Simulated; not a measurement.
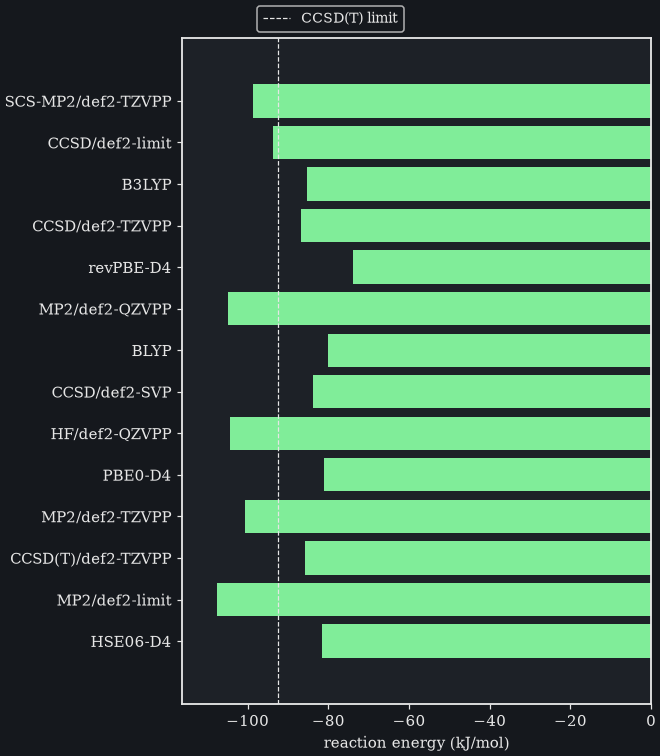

Electronic reaction energy of Si₂H₅F (F[SiH2][SiH3]) + HI (I) → SiH₃I ([SiH3]I) + SiH₃F (F[SiH3]) (SMILES in brackets) at several levels (functionals in def2-TZVPP unless a basis is named), isolated molecules at PBE0-D4 triple-zeta geometries, minima by their frequencies, no zero-point or thermal terms. The line is frozen-core CCSD(T) at the basis limit (MP2 extrapolated from triple and quadruple zeta, plus CCSD(T) less MP2 in a smaller set). No dispersion term is added to B3LYP and BLYP. The distance of SCS-MP2/def2-TZVPP, CCSD/def2-TZVPP, MP2/def2-QZVPP, CCSD/def2-SVP, MP2/def2-TZVPP and CCSD(T)/def2-TZVPP to the limit includes basis error. Core potentials past Kr. The limit lies 6.9 kJ/mol from CCSD(T)/def2-TZVPP, so the line itself is uncertain by a part of that.

Question: What do zero-point energy and temperature add?

Answer: Zero-point change 7.7 kJ/mol; at 298.15 K and 1 bar the CCSD(T) limit plus thermal terms gives an enthalpy of reaction of −87.8 and a free energy of −85.3 kJ/mol (harmonic PBE0-D4 modes, ideal gas).

Question: Give the values.

Answer:
| level | kJ/mol | less CCSD(T) limit |
| --- | --- | --- |
| SCS-MP2/def2-TZVPP | −98.6 | −6.0 |
| CCSD/def2-limit | −93.7 | −1.1 |
| B3LYP | −85.2 | 7.4 |
| CCSD/def2-TZVPP | −86.8 | 5.8 |
| revPBE-D4 | −73.8 | 18.8 |
| MP2/def2-QZVPP | −104.9 | −12.3 |
| BLYP | −80.1 | 12.5 |
| CCSD/def2-SVP | −83.8 | 8.8 |
| HF/def2-QZVPP | −104.3 | −11.7 |
| PBE0-D4 | −81.2 | 11.4 |
| MP2/def2-TZVPP | −100.7 | −8.1 |
| CCSD(T)/def2-TZVPP | −85.7 | 6.9 |
| MP2/def2-limit | −107.6 | −15.0 |
| HSE06-D4 | −81.5 | 11.1 |
| CCSD(T) limit | −92.6 | 0.0 |

Note: outer-core shells are correlated without core-valence functions, which makes the correlated values less sure; spin-orbit coupling is left out, and with I it can shift these values.
